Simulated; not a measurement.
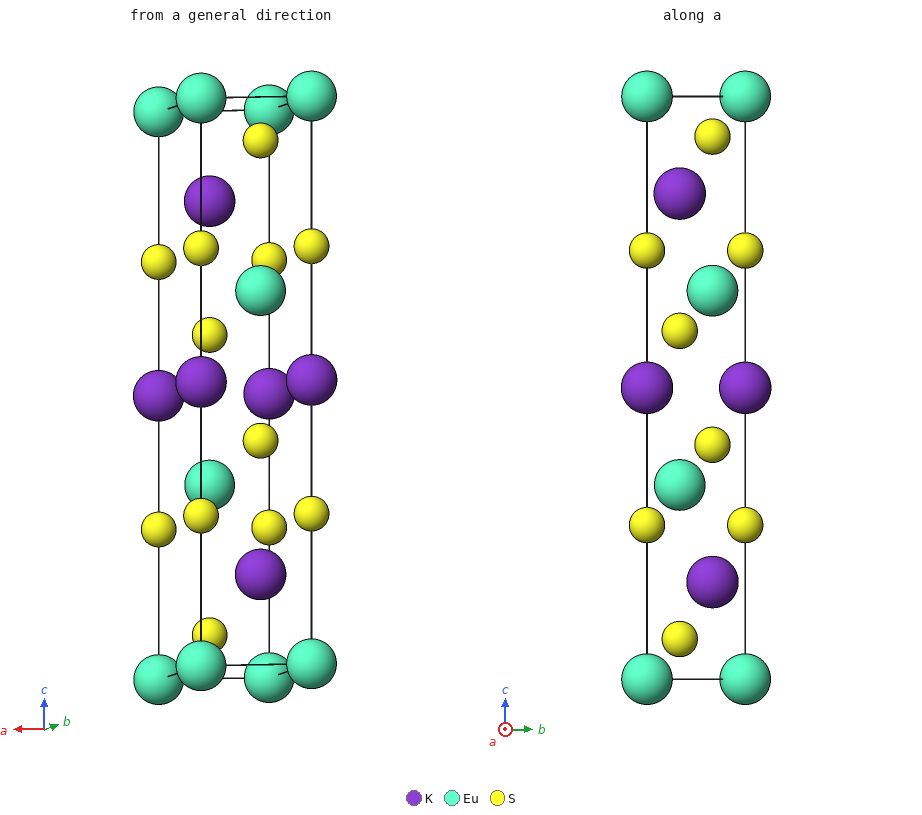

The crystal in a spheres-only representation, seen from a general direction and along the a axis. The parallelepiped is the conventional unit cell.

**Count the atoms and give the formula.**

KEuS₂. The cell holds 3 K, 3 Eu, 6 S, counting shared atoms by their share.

**Give the crystal system and centring.**

Rhombohedral (trigonal R) lattice; the crystal system is trigonal.

**Which space group does it belong to?**

R-3m (No. 166), with K on 3b, Eu on 3a and S on 6c.

**Which textbook structure type do you recognise?**

Α-NaFeO₂ type.

Provenance: a structure type known for this compound. Earlier steps of the study, as a rule a relaxation of our own, may have changed the cell and positions, so they can lie some per cent off the listed ones. It was run through an electronic-structure code as a DFT input.

Run time: the PBE+U single point behind this (4 atoms in its input) needed 3.7 min (wall time) on 4 threads of AMD EPYC 9R45 (Zen 5), with a peak memory of 7.2 GiB. The host was shared with other jobs. The program was a development build.
